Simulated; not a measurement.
Ta⁴²⁺ (Z = 73, 31 electrons) in the configuration [Ar] 3d10 4s2 4f1 (high spin). Computed with the in-house radial solver: scalar-relativistic Kohn-Sham, PBEsol, spin-polarised, spherical densities, finite nucleus.

```
Z 73
configuration [Ar] 3d10 4s2 4f1
relativity scalar-relativistic
functional pbe_sol,pbe_sol
spin polarised
nucleus finite rms 5.3507 fm
c 137.035999084
```

The run was one of a batch (task.json lists them), launched with:
```bash
python run_ks.py task.json out
```

Wanted: the screened charge −r V(r) of the Kohn-Sham potential of spin up.

Close to the nucleus it reaches 72.8, near the nuclear charge 73; inside the finite nucleus, left of the plot, it would fall to zero. It falls through 57.5, midway between the nuclear and the ionic charge, at r = 0.063 bohr, and stands at 42.05 at the end of the plot (r = 1.3 bohr); the net charge is +42. The exact potential would level off one unit above the net charge.

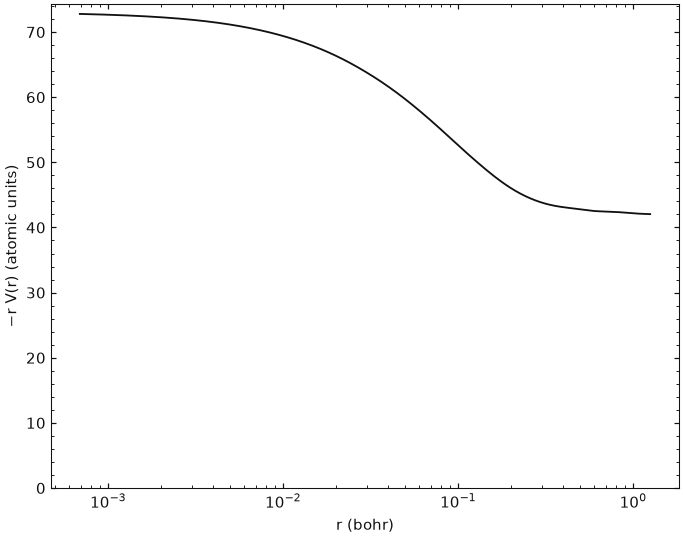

The run behind this took 0.17 s of wall time on one thread of Intel Xeon Platinum 8488C. The host was shared with other jobs.
